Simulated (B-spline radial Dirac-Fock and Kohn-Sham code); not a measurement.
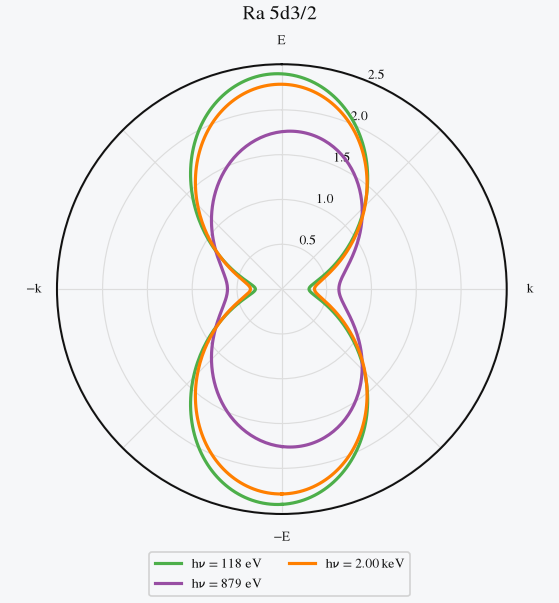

Angular distribution of photoelectrons from O4 (5d3/2) in the plane of the polarisation E (up) and the photon direction k (right), relative to an isotropic one. The figure is for atomic Ra. Method: a Dirac–Hartree–Slater potential; 1 + βP₂(cos θ) + (δ + γ cos²θ) sin θ cos φ with E1 and E1–E2 terms (computed with a B-spline radial code).

At 118 eV, β = 1.402, γ = −0.136 and δ = 0.004. At 879 eV, β = 0.757, γ = 0.193 and δ = 0.015. At 2.00 keV, β = 1.286, γ = −0.040 and δ = 0.007. At 2.00 keV the emission 45° forward of E is 0.99 times that 45° backward, and the lobe peaks 0° from E.
